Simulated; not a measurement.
# Ba on the Nb(100) surface

Ba atoms on one face of a Nb(100) slab of five planes, one for every four atoms of the outermost plane. The atoms were relaxed with PBE. Deeper planes are drawn paler.

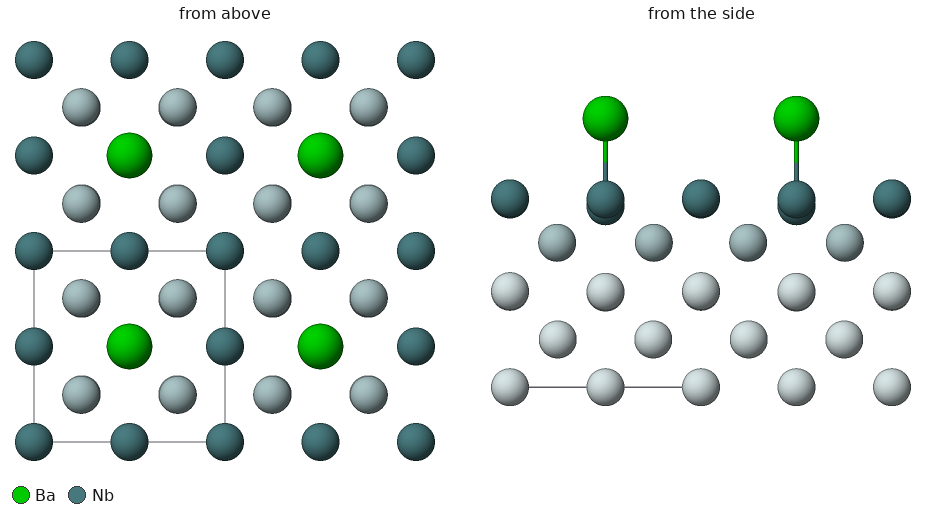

Each Ba sits on top of one atom, 2.84 Å above the outermost plane of Nb, with Ba–Nb distances of 3.03 Å. Whether another site would be lower in energy isn't told by this run.

Run time: 7.8 min on 4 threads of Arm Neoverse V1, shared host (relaxation of atoms and DOS, PBE, BaNb20, 21 atoms, k-mesh 5×5×1, cutoff 420 eV).
